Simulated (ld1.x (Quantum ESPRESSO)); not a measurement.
# Pseudopotential generation for europium: TM, PBEsol

Task: generate the file, and judge it by its errors in other configurations, its logarithmic derivatives, its ghosts and its cutoff.

Method: ld1.x (Quantum ESPRESSO) 7.5, PBEsol, scalar-relativistic.

## Step 1: Starting point

Typed settings, in words:

```
element                 : europium (Eu, Z = 63)
type                    : norm-conserving Troullier–Martins (Kleinman–Bylander form)
frozen core             : [Xe]
valence charge          : 9
reference configuration : 4f7 5d0 6s2 6p0
partial waves           : 6p (bound, empty): rc 3.80 bohr; 5d (bound, empty): rc 0.75 bohr; 4f (bound): rc 1.10 bohr; 6s (bound): rc 4.00 bohr
local potential         : the s channel
core correction         : Bessel-smoothed model core inside 0.60 bohr
```

The nodes and maxima of the atom's own shells, from an earlier all-electron run, set the scale for the radii.

All-electron outer shells of the reference configuration (PBEsol, scalar-relativistic, ld1.x):

```json
{"shell": "5s", "level (eV)": "-44.70", "outermost node (bohr)": "0.67", "outermost maximum (bohr)": "1.23"}
{"shell": "5p", "level (eV)": "-23.79", "outermost node (bohr)": "0.72", "outermost maximum (bohr)": "1.41"}
{"shell": "6s", "level (eV)": "-3.64", "outermost node (bohr)": "1.67", "outermost maximum (bohr)": "3.60"}
{"shell": "4f", "level (eV)": "-2.76", "outermost node (bohr)": "–", "outermost maximum (bohr)": "0.60"}
{"shell": "5d", "level (eV)": "-1.57", "outermost node (bohr)": "0.82", "outermost maximum (bohr)": "2.16"}
{"shell": "6p", "level (eV)": "-1.18", "outermost node (bohr)": "2.02", "outermost maximum (bohr)": "4.86"}
```

## Step 2: Generation

The input, Eu.in:

```
 &input
   title='Eu', zed=63., rel=1, dft='PBESOL', iswitch=3,
   config='[Xe] 4f7 5d0 6s2 6p0',
   nld=4, rlderiv=4.35, eminld=-2.0, emaxld=5.0, deld=0.02
 /
 &inputp
   pseudotype=2, tm=.true., lloc=0,
   nlcc=.true., new_core_ps=.true., rcore=0.60,
   file_pseudopw='Eu.UPF', file_wfcaegen='ae.wfc', file_wfcncgen='nc.wfc', file_beta='beta', file_chi='chi'
 /
4
6P  2  1   0.00   0.00  3.80  3.80  0.0
5D  3  2   0.00   0.00  0.75  0.75  0.0
4F  4  3   7.00   0.00  1.10  1.10  0.0
6S  1  0   2.00   0.00  4.00  4.00  0.0
 &test
   configts(1)='4f7 5d0 6s2 6p0'
 /
```

Launch:

```
ld1.x < Eu.in > Eu.out
```

The output, Eu.out (without the banner and most projector matrices):

```text
     Program LD1 v.7.5
     --------------------------- All-electron run ----------------------------

     Eu
     scalar relativistic calculation

     atomic number is 63.00
     dft =PBESOL   lsd =0 sic =0 latt =0  beta=0.20 tr2=1.0E-14
     Exchange-correlation= PBESOL
                           (   1   4  10   8   0   0   0)
     mesh =1261 r(mesh) = 100.16965 a.u. xmin = -7.00 dx = 0.01250
     1 Ry =  13.60569312 eV, c = 137.03599908

     n l     nl                  e(Ry)          e(Ha)          e(eV)
     1 0     1S 1( 2.00)     -3553.7309     -1776.8654    -48350.9715
     2 0     2S 1( 2.00)      -583.5895      -291.7948     -7940.1398
     2 1     2P 1( 6.00)      -520.0039      -260.0019     -7075.0130
     3 0     3S 1( 2.00)      -128.4046       -64.2023     -1747.0340
     3 1     3P 1( 6.00)      -108.6199       -54.3100     -1477.8492
     4 0     4S 1( 2.00)       -25.4729       -12.7365      -346.5767
     4 1     4P 1( 6.00)       -18.9645        -9.4823      -258.0254
     3 2     3D 1(10.00)       -82.1628       -41.0814     -1117.8816
     5 0     5S 1( 2.00)        -3.2852        -1.6426       -44.6975
     5 1     5P 1( 6.00)        -1.7487        -0.8743       -23.7917
     4 2     4D 1(10.00)        -9.9012        -4.9506      -134.7128
     4 3     4F 1( 7.00)        -0.2026        -0.1013        -2.7562
     5 2     5D 1( 0.00)        -0.1157        -0.0579        -1.5748
     6 0     6S 1( 2.00)        -0.2676        -0.1338        -3.6408
     6 1     6P 1( 0.00)        -0.0867        -0.0433        -1.1793

     final scf error:  7.2E-15 reached in  32 iterations

     Etot =  -21680.610364 Ry,  -10840.305182 Ha, -294979.731335 eV

     Ekin =   23227.303023 Ry,   11613.651512 Ha,  316023.557008 eV
     Encl =  -52855.098254 Ry,  -26427.549127 Ha, -719130.246825 eV
     Eh   =    8423.628362 Ry,    4211.814181 Ha,  114609.302478 eV
     Exc  =    -476.443496 Ry,    -238.221748 Ha,   -6482.343996 eV

     normalization and overlap integrals

     s(1S/1S) =  1.000000  <r> =   0.0223  <r2> =    0.0007  r(max) =   0.0142
     s(2S/2S) =  1.000000  <r> =   0.0951  <r2> =    0.0107  r(max) =   0.0806
     s(2P/2P) =  1.000000  <r> =   0.0839  <r2> =    0.0086  r(max) =   0.0652
     s(3S/3S) =  1.000000  <r> =   0.2497  <r2> =    0.0712  r(max) =   0.2304
     s(3P/3P) =  1.000000  <r> =   0.2481  <r2> =    0.0713  r(max) =   0.2247
     s(4S/4S) =  1.000000  <r> =   0.5662  <r2> =    0.3618  r(max) =   0.5256
     s(4P/4P) =  1.000000  <r> =   0.5996  <r2> =    0.4089  r(max) =   0.5526
     s(3D/3D) =  1.000000  <r> =   0.2260  <r2> =    0.0600  r(max) =   0.1839
     s(5S/5S) =  1.000000  <r> =   1.3804  <r2> =    2.1459  r(max) =   1.2298
     s(5P/5P) =  1.000000  <r> =   1.6302  <r2> =    3.0283  r(max) =   1.4111
     s(4D/4D) =  1.000000  <r> =   0.6543  <r2> =    0.4971  r(max) =   0.5737
     s(4F/4F) =  1.000001  <r> =   0.9775  <r2> =    1.3478  r(max) =   0.5956
     s(5D/5D) =  1.000000  <r> =   3.3501  <r2> =   14.2201  r(max) =   2.1584
     s(6S/6S) =  1.000000  <r> =   4.2464  <r2> =   20.4952  r(max) =   3.6034
     s(6P/6P) =  1.000000  <r> =   5.9634  <r2> =   41.0214  r(max) =   4.8640

     ------------------------ End of All-electron run ------------------------

     --------------------- Generating NC pseudopotential ---------------------

      Generating local pot.: lloc=0, matching radius rcloc =   4.0000

      Computing core charge for nlcc:

       r > 0.60 : true rho core
      Core charge pseudized with two Bessel functions
      Integrated core pseudo-charge :  31.78

      Wfc   6P  rcut= 3.788  Using Troullier-Martins method

      Wfc   5D  rcut= 0.746  Using Troullier-Martins method

      Wfc   4F  rcut= 1.113  Using Troullier-Martins method

     ------------------- End of pseudopotential generation -------------------

     [... the all-electron block is printed once more ...]


     Computing logarithmic derivative in   4.37381

       Warning: n=4, l=3 expected 0 nodes, found 1
       Setting wfc to zero for this iteration
       (This warning will only be printed once per wavefunction)

       Warning: n=3, l=2 expected 0 nodes, found 1
       Setting wfc to zero for this iteration
       (This warning will only be printed once per wavefunction)

     Computing logarithmic derivative in   4.37381
     Computing the partial wave expansion
       no projector for channel:   0
     R is outside the sphere for l=    1 j= 0.00
     R is outside the sphere for l=    2 j= 0.00
     R is outside the sphere for l=    3 j= 0.00

     ---------------------- Testing the pseudopotential ----------------------

     Eu
     scalar relativistic calculation

     atomic number is 63.00   valence charge is  9.00
     dft =PBESOL   lsd =0 sic =0 latt =0  beta=0.20 tr2=1.0E-14
     mesh =1261 r(mesh) = 100.16965 xmin = -7.00 dx = 0.01250

     n l     nl             e AE (Ry)        e PS (Ry)    De AE-PS (Ry)
     4 3     4F   1( 7.00)       -0.20258       -0.20253       -0.00005
     3 2     5D   1( 0.00)       -0.11575       -0.11575        0.00000
     1 0     6S   1( 2.00)       -0.26760       -0.26760        0.00000
     2 1     6P   1( 0.00)       -0.08668       -0.08668       -0.00000

     eps = 7.6E-15  iter = 12

     Etot =  -21680.610364 Ry,  -10840.305182 Ha, -294979.731335 eV
     Etotps =  -146.633709 Ry,     -73.316855 Ha,   -1995.053252 eV

     Ekin =     200.159207 Ry,     100.079603 Ha,    2723.304744 eV
     Encl =     -83.096354 Ry,     -41.548177 Ha,   -1130.583491 eV
     Ehrt =      55.191481 Ry,      27.595740 Ha,     750.918349 eV
     Ecxc =    -112.220727 Ry,     -56.110363 Ha,   -1526.840768 eV
     (Ecc =     -90.379852 Ry,     -45.189926 Ha,   -1229.680524 eV)
     Epseu=    -206.667316 Ry,    -103.333658 Ha,   -2811.852086 eV

     ---------------------- End of pseudopotential test ----------------------
```

Run time: 5.5 s. Hardware: 1 thread of Neoverse-N1, shared host. (Generation and the later configuration tests together.)

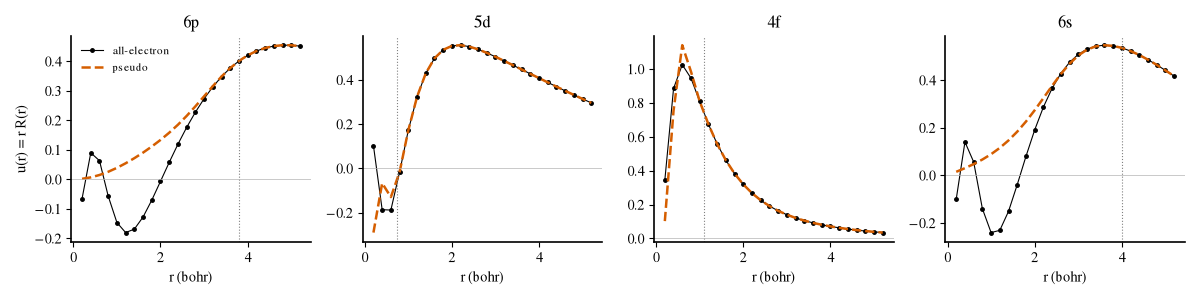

All-electron and pseudo partial waves (6p, 5d, 4f, 6s), with the matching radii dotted. The curves join 26 sampled radii, too few to resolve the innermost nodes.

[end of part 1 of 2]
